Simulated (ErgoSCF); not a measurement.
# One shape, several levels: AlH2O (SMILES [OH][AlH])

Aim: a comparison of 6 runs (UHF/3-21G, UHF/6-31G, UHF/def2-SVP, UB3LYP/STO-6G, UB3LYP/6-31G*, UPBE0/def2-SVP) of AlH2O. 

The results are computed with ErgoSCF 3.8.

9 further runs of the same task are left out: 1 that didn't finish, 8 set aside as unsound or not needed.

## 1. Starting point

The species is AlH2O (4 atoms), meant as a doublet with charge 0. As SMILES, `[OH][AlH]`. The shape comes from GFN2-xTB, which is rough for such elements, and wasn't checked as a minimum.

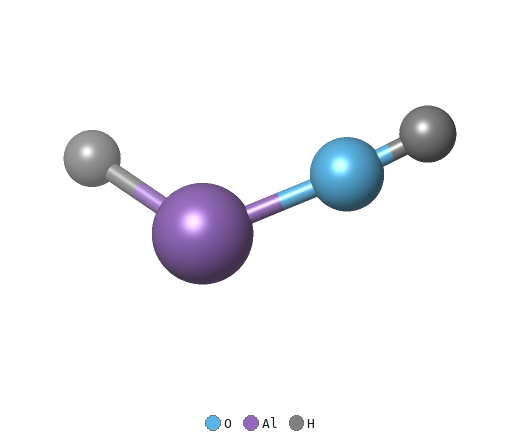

The structure, seen from a chosen angle (oxygen blue, aluminium purple, hydrogen grey).

## 2. The energy at UHF/3-21G (run 1)

run.inp reads:

```
# AlH2O
set_nthreads("env")
molecule_inline Angstrom
O  0.228190 -0.699360 0.460150
Al 0.213420 0.901150 0.074930
H  0.188420 -1.634770 0.621700
H  -0.630030 1.432980 -1.156780
EOF
basis = "3-21G"
scf.output_mulliken_pop = 1
scf.use_diagonalization = 1
spin_polarization = 1
scf.max_number_of_iterations = 120
tmpdir = "."
run "HF"
```

The basis set 3-21G is read from a file made from the Basis Set Exchange's data (not shown).

Launch:

```
$ ergo < run.inp
```

Log:

```text
[...]
INSC SCF_general constructor, number of basis functions: 26
[...]
INSC Energy   1 =       -198.24135394684
[...]
INDE E_LUMO =          0.05723550165
[...]
INSC Energy  16 =       -316.20306570764  ( diff     -0.000000000004661 )
[...]
RESC CONVERGED after  16 iterations.
RESC FINAL ENERGY:       -316.20306570764
RESC FINAL <S2> =          0.75665378643
[...]
INSC SCF: dipole_moment_x [atomic units] =       0.09403589
INSC SCF: dipole_moment_y [atomic units] =      -0.44764959
INSC SCF: dipole_moment_z [atomic units] =       0.22619969
[...]
```

Wall time 1.2 s (1 thread of Arm Neoverse V2, shared host); peak memory 0.26 GiB.

## 3. A single-point energy at UHF/6-31G (run 2)

input.ego reads:

```
# AlH2O
set_nthreads(1)
molecule_inline Angstrom
O      0.228190    -0.699360     0.460150
Al     0.213420     0.901150     0.074930
H      0.188420    -1.634770     0.621700
H     -0.630030     1.432980    -1.156780
EOF
charge = 0
scf.use_diagonalization = 1
spin_polarization = 1
scf.max_number_of_iterations = 120
scf.output_mulliken_pop = 1
basis = "6-31G"
tmpdir = "."
run "HF"
```

The basis set 6-31G is read from a file made from the Basis Set Exchange's data (not shown).

Launch:

```
$ ergo input.ego
```

Log:

```text
[...]
INSC SCF_general constructor, number of basis functions: 26
[...]
INSC Energy   1 =       -198.09682316464
[...]
INDE E_LUMO =          0.04872094316
[...]
INSC Energy  15 =       -317.89376831684  ( diff     -0.000000000007049 )
[...]
RESC CONVERGED after  15 iterations.
RESC FINAL ENERGY:       -317.89376831684
RESC FINAL <S2> =          0.75654765317
[...]
INSC SCF: dipole_moment_x [atomic units] =       0.08358187
INSC SCF: dipole_moment_y [atomic units] =      -0.24851526
INSC SCF: dipole_moment_z [atomic units] =       0.16693396
[...]
```

It took 2.2 s on 1 thread of Arm Neoverse V2, shared host; peak memory 0.26 GiB.

Runs 3 to 5 aren't shown in full; the table further down has their settings and results.

## 4. The energy at UPBE0/def2-SVP (run 6)

input.xyz reads:

```xyz
4
AlH2O
O      0.228190    -0.699360     0.460150
Al     0.213420     0.901150     0.074930
H      0.188420    -1.634770     0.621700
H     -0.630030     1.432980    -1.156780
```

ergo.in reads:

```
set_nthreads(1)
XC.sparse_mode = 0
XC.angint = 41
scf.output_mulliken_pop = 1
scf.max_number_of_iterations = 120
basis = "def2-SVP"
XC.radint = 1e-11
spin_polarization = 1
scf.use_diagonalization = 1
tmpdir = "."
charge = 0
molecule "input.xyz"
run "PBE0"
```

The basis set def2-SVP is read from a file made from the Basis Set Exchange's data (not shown).

Launch:

```
$ ergo < ergo.in
```

Log:

```text
[...]
INDF Weighted mixed functional:
[...]
INSC Energy   1 =       -142.27097457910
[...]
INDE E_LUMO =         -0.06545466164
[...]
INSC Energy  14 =       -318.51136081555  ( diff     -0.000000000006764 )
[...]
RESC CONVERGED after  14 iterations.
RESC FINAL ENERGY:       -318.51136081555
RESC FINAL <S2> =          0.75283935469
[...]
INSC SCF: dipole_moment_x [atomic units] =       0.03735039
INSC SCF: dipole_moment_y [atomic units] =      -0.50141964
INSC SCF: dipole_moment_z [atomic units] =       0.16385117
[...]
```

Run time: 6.9 s. Hardware: 1 thread of Arm Neoverse V2, shared host; peak memory 0.26 GiB.

## 5. All runs side by side

```csv
run,level,Cartesian functions,iteration cap,energy (Eh),dipole moment (D),⟨S²⟩,wall time
1,UHF/3-21G,no,120,-316.203066,1.30,0.757,1.2 s
2,UHF/6-31G,no,120,-317.893768,0.79,0.757,2.2 s
3,UHF/def2-SVP,no,120,-317.813776,1.22,0.756,5.4 s
4,UB3LYP/STO-6G,yes,80,-317.485961,1.16,0.754,4.5 s
5,UB3LYP/6-31G* (spherical functions),no,120,-318.840040,1.27,0.753,8.7 s
6,UPBE0/def2-SVP,no,120,-318.511361,1.34,0.753,6.9 s
```

## 6. Summary of results

| quantity | value |
| --- | --- |
| run 6: total energy | -318.51136 Eh |
| run 6: dipole moment | 1.34 D |
| run 6: ⟨S²⟩ | 0.753 |

The dipole moment (its size) runs from 0.79 D (UHF/6-31G) to 1.34 D (UPBE0/def2-SVP). The two ends differ in method and basis. Totals of different functionals can't be ranked against each other. In run 4 the basis is minimal, so the values are rough. All runs together took 29 s, the longest 8.7 s.
